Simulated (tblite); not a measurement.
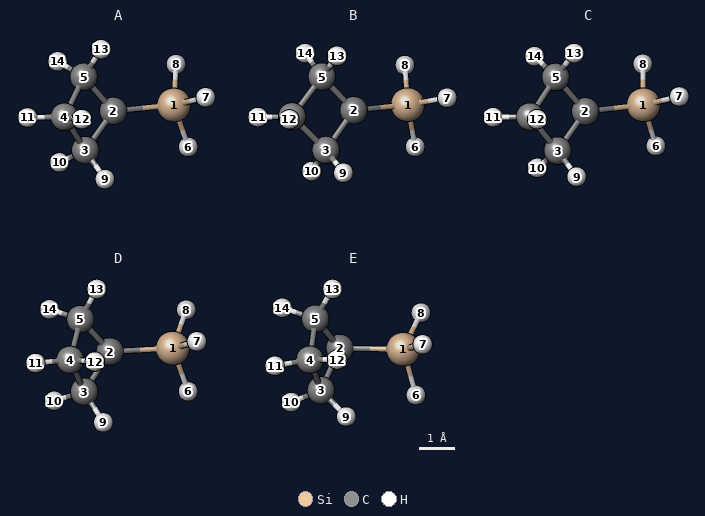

5 geometries from one relaxation of C₄H₉Si (multiplicity 2), in shuffled order. Style: ball-and-stick. Shown from a free direction.

Computed with GFN2-xTB geometry optimisation, gas phase (tblite). 

Question: Put them in the order of the run, from the start to the converged end.

Answer: E, D, A, C, B. They are steps 0, 19, 37, 45, 73, at +0.610 eV, +0.154 eV, +0.072 eV, +0.025 eV relative to the last. The largest move after the best rigid fit is that of H12, 1.41 Å. Largest moves by element: H 1.41 Å, C 0.77 Å, Si 0.36 Å. Near-neighbour distances that change, for instance: C4–C5 1.500 → 1.538 Å, C4–H12 1.122 → 1.088 Å, C2–C3 1.527 → 1.496 Å, C3–C4 1.509 → 1.538 Å. Bond angles that change, for instance: Si1–C2–C3 109.5° → 134.0°, Si1–C2–C5 118.4° → 133.6°, H9–C3–H10 116.0° → 107.2°. The energy falls by 0.610 eV in 73 geometry steps. The run took 0.36 s on 1 thread of Arm Neoverse V1 (shared host).
